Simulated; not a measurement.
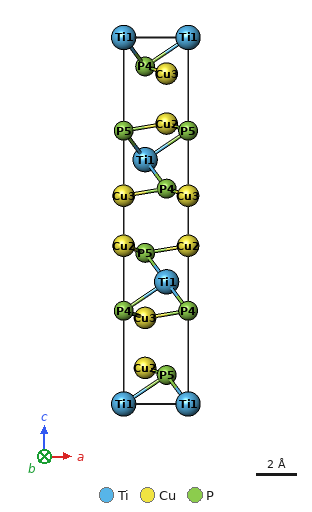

This is the input geometry for a relaxation of solid TiCu$_{2}$P$_{2}$ (built on the CaGa2As2-166 type type). A ball-and-stick model of the conventional cell (3 times the calculation's cell), seen along the b axis. Lengths and directions refer to the drawn axes.

These are results of DFT, r2SCAN+rVV10, plane waves, PAW, not measurements.

Input
```yaml
crystal:
  lattice:
    - [1.8680581575, 1.0785238813, 6.1378239083]
    - [-1.8680581575, 1.0785238813, 6.1378239083]
    - [0.0, -2.157047759, 6.137823909]
  atoms:
    - { symbol: Ti, position: [0.0, 0.0, 0.0] }
    - { symbol: Cu, position: [0.4317717057, 0.4317717057, 0.4317717057] }
    - { symbol: Cu, position: [0.5682282943, 0.5682282943, 0.5682282943] }
    - { symbol: P, position: [0.2543001103, 0.2543001103, 0.2543001103] }
    - { symbol: P, position: [0.7456998897, 0.7456998897, 0.7456998897] }
kpoints:
  mp_grid: { grid: [8, 8, 8] }
hamiltonian:
  xc: r2scan
  dispersion: rvv10
scf:
  occupations: { method: fermi_dirac, width: 0.03 }
relax:
  f_tol: 0.01
  cell: {}
  max_steps: 120
```

Run as
```bash
dft run input.yaml --threads 2 --pin off --max-ram 2211MiB --backend cpu --events-out ev --progress --plain --runs-dir out
```

### Predict the outcome.

Over 3 accepted moves (4 points after the start) the energy falls by 8.3 meV per cell of the calculation. Largest force component: 0.045 eV/Å at the start, 0.0062 eV/Å at the end. The pressure goes from 2.00 to −0.02 GPa. At 1 point the geometry stayed and the basis and grid were re-selected for the new cell (energy shift of 0.6 meV per cell of the calculation at most each time). The largest moves relative to the cell, 0.010 Å, are those of P4 and P5. P4 goes along +c. By element the largest moves are P 0.010 Å, Cu 0.002 Å. Ti stays in place. The volume changes by +1.9 %, with a = b 3.736 → 3.749 Å (+0.3 %), c 18.413 → 18.633 Å (+1.2 %). Among the contacts that change: Cu2–Cu3 2.513 → 2.539 Å, Ti1–Cu2 2.818 → 2.838 Å, Ti1–P4 2.602 → 2.612 Å, Cu2–P5 2.186 → 2.196 Å. The space group stays R-3m (No. 166). The run took 110 s on 2 threads of AMD EPYC (Zen 3), with other jobs on the host, peak memory 0.8 GiB.

The structure at the end:

```
CELL_PARAMETERS angstrom
1.87436 1.08216 6.21096
-1.87436 1.08216 6.21096
0.00000 -2.16432 6.21096
ATOMIC_POSITIONS crystal
Ti 0.00000 0.00000 0.00000
Cu 0.43185 0.43185 0.43185
Cu 0.56815 0.56815 0.56815
P 0.25485 0.25485 0.25485
P 0.74515 0.74515 0.74515
```

The end point in the same view:

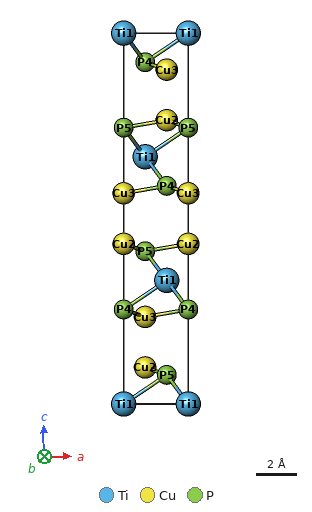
